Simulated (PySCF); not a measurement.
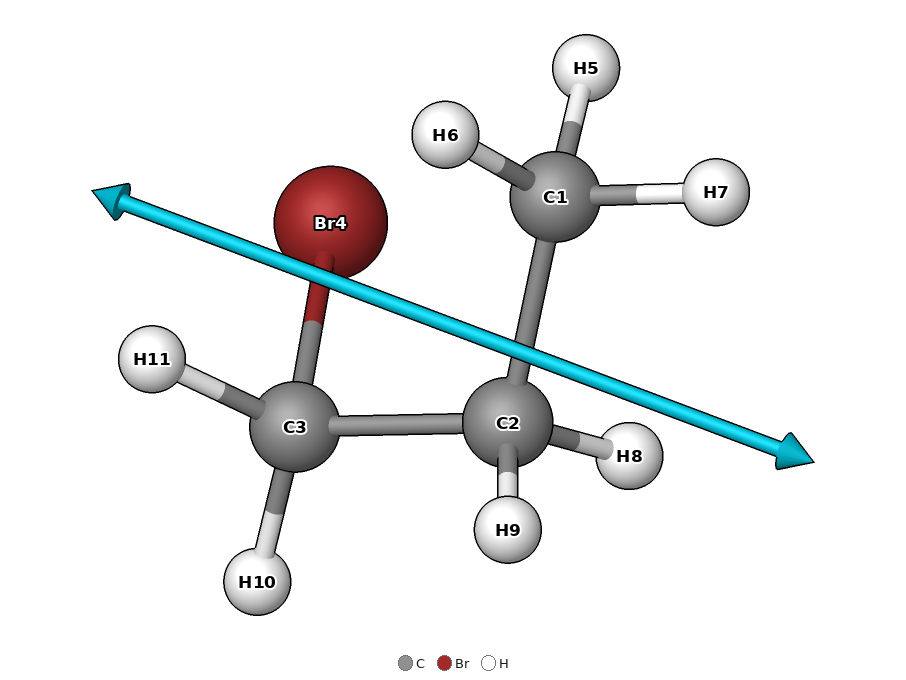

The double arrow shows the direction of the transition dipole to excited singlet state 4 (its length means nothing). Geometry: a frame of a GFN2-xTB molecular-dynamics simulation, not a minimum. Method: TDDFT PBE0/def2-SVPD, vertical, gas phase, core orbitals frozen in the response (PySCF 2.14.0).

### Where does the transition lie, and how strong is it?

7.46 eV (166 nm), oscillator strength 0.063, mainly HOMO−1 → LUMO+1 (weight 0.93); transition dipole 1.49 D.

Run time: the TDDFT PBE0/def2-SVPD run behind this (11 atoms in its input) took 30 s of wall time on one thread (processor not recorded).
